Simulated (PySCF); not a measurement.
## Run report: CH5AlO2, frequency calculation

The run: frequency calculation of CH5AlO2. Method and program: HF/LANL2DZ, RHF, core potentials lanl2dz (PySCF 2.14.0).

The geometry was optimised with HF/LANL2DZ symmetrised.

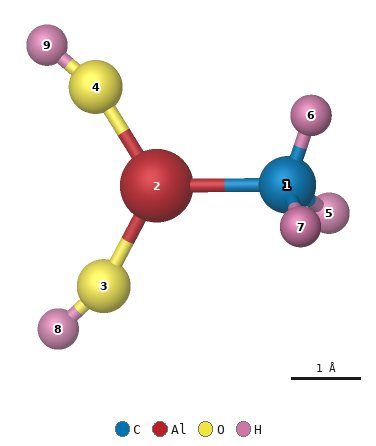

Fig. 1: The input geometry (ball-and-stick view, seen at a tilt; atoms are numbered from 1 in the order of the input). Sticks mark near contacts.

### Input (calc.py)
```python
import numpy
from pyscf import gto, symm
from pyscf.hessian import thermo

system = gto.M(
    atom=[
    ('C', (-0.024631, 1.423168, -1.338362)),
    ('Al', (-0.002237, 0.000458, 0.003192)),
    ('O', (0.955461, -1.368575, -0.237352)),
    ('O', (-0.931344, 0.120596, 1.406553)),
    ('H', (-0.360641, 1.047584, -2.301767)),
    ('H', (-0.683943, 2.230816, -1.037344)),
    ('H', (0.970459, 1.835680, -1.487990)),
    ('H', (1.366759, -2.200058, -0.104810)),
    ('H', (-1.322064, -0.075226, 2.235367)),
],
    spin=0,
    ecp={'Al': 'lanl2dz'},
    max_memory=1860,
    verbose=3,
    basis='lanl2dz',
)

mf = system.RHF()
mf = mf.density_fit(auxbasis='cc-pvdz-jkfit')
mf.kernel()

e_final = mf.e_tot
print('Final energy', e_final)
hess = mf.Hessian().kernel()
modes = thermo.harmonic_analysis(system, hess)
print('frequencies (1/cm)', numpy.round(modes['freq_wavenumber'], 1))
symm.geom.TOLERANCE = 1e-3  # for the symmetry number
th = thermo.thermo(mf, modes['freq_au'], 350, 101325)
thermo.dump_thermo(system, th)
```

Machine: 1 thread of Intel Xeon @ 2.70GHz, 189 GiB of memory available, shared host.

Launched with:
```bash
OMP_NUM_THREADS=1 python calc.py
```

### What the program printed
```
converged SCF energy = -192.516539428375
Final energy -192.51653942837464
frequencies (1/cm) [  12.4  187.8  254.8  267.3  275.7  390.4  429.3  482.1  616.5  803.4
  824.4  878.9  962.1 1421.1 1601.  1602.2 3175.8 3253.8 3277.9 4337.7
 4341. ]
temperature 350.0000 [K]
pressure 101325.00 [Pa]
Rotational constants [GHz] 6.34828 5.47414 2.99306
Symmetry number 1
Zero-point energy (ZPE) 0.06697 [Eh]   175824.326 [J/mol]
                           tot       elec      trans        rot        vib
Entropy [J/mol/K]       363.669      0.000    166.095    108.854     88.720
Cv [J/mol/K]            102.578      0.000     12.472     12.472     77.634
Cp [J/mol/K]            110.892      0.000     20.786     12.472     77.634
Internal energy [J/mol]                      4365.091   4365.091 190525.750
Internal energy [Eh]   -192.44065  -192.51654
Enthalpy [J/mol]                             7275.152   4365.091 190525.750
Enthalpy [Eh]          -192.43954
Gibbs free energy [J/mol]                  -50858.158 -33733.646 159473.674
Gibbs free energy [Eh] -192.48802
```

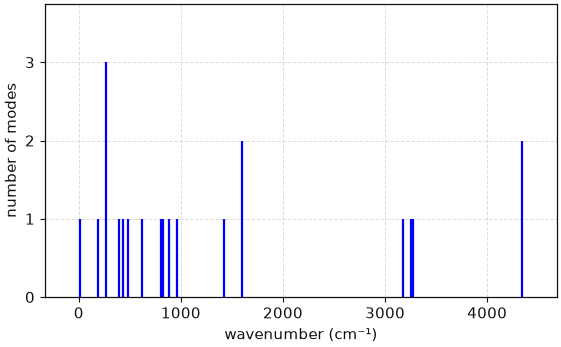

Fig. 2: Harmonic vibrational wavenumbers from the force constants; neighbouring modes closer than 20 cm⁻¹ are counted in one stick. 21 modes from 12 to 4341 cm⁻¹, none imaginary.

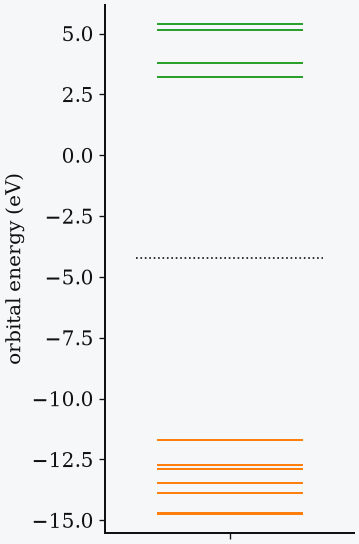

Fig. 3: Orbital energies near the frontier; the dotted line parts filled from empty levels, and levels within 0.02 eV of each other stand side by side. Highest filled −11.69 eV, lowest empty 3.23 eV, 14.92 eV apart.

### Results in brief

```json
{"quantity": "outcome", "value": "converged"}
{"quantity": "total energy", "value": "−192.516539 hartree"}
{"quantity": "basis functions", "value": "45"}
{"quantity": "HOMO", "value": "−11.69 eV"}
{"quantity": "LUMO", "value": "3.23 eV"}
{"quantity": "zero-point energy", "value": "0.066968 hartree"}
{"quantity": "dipole moment", "value": "1.28 D"}
{"quantity": "wavenumbers, lowest and highest", "value": "12 and 4341 cm⁻¹"}
{"quantity": "wall time", "value": "17 s"}
{"quantity": "peak memory", "value": "0.27 GiB"}
```
